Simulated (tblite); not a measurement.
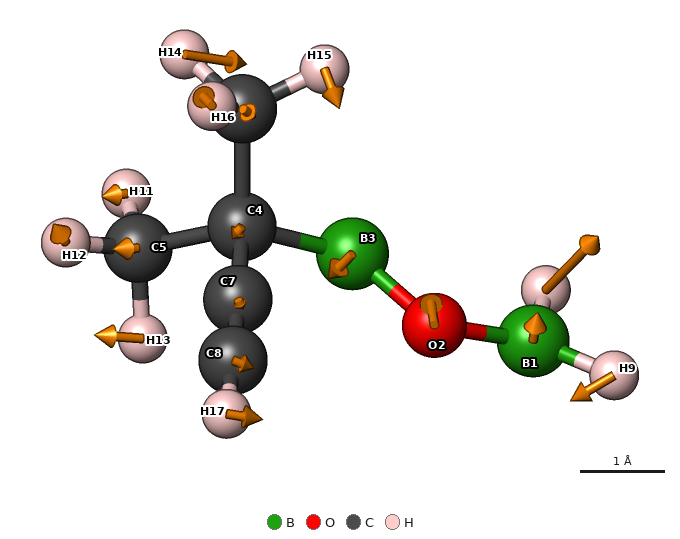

A relaxation of C5H9B2O (multiplicity 2). The starting structure is drawn; orange arrows show the displacements, at their true length. The two geometries are superimposed by the best rigid fit.

Style: ball-and-stick. Shown from a free direction.

These are results of GFN2-xTB geometry optimisation, gas phase in tblite, not measurements. 

**Which element moves most?**

Hydrogen: up to 1.44 Å, against 0.79 Å for oxygen.

**Describe the change and its energy.**

Over 133 geometry steps the energy falls by 1.819 eV. The largest move after the best rigid fit is that of an H atom, 1.44 Å. By element the largest moves are H 1.44 Å, O 0.79 Å, B 0.52 Å, C 0.38 Å. Some distances before and after: B–O 1.439 → 1.257 Å, B–O 1.469 → 1.323 Å, C–H 1.130 → 1.087 Å, C–H 1.079 → 1.049 Å. Among the angles between lasting bonds that change: B–O–B 112.9° → 176.3°, O–B–C 118.7° → 129.7°, H–B–H 116.7° → 122.7°. Among other motions, groups turn about C–C by about 40°, B–C by about 40°. Cost: 0.68 s on 1 thread of Arm Neoverse V2, on a shared host.
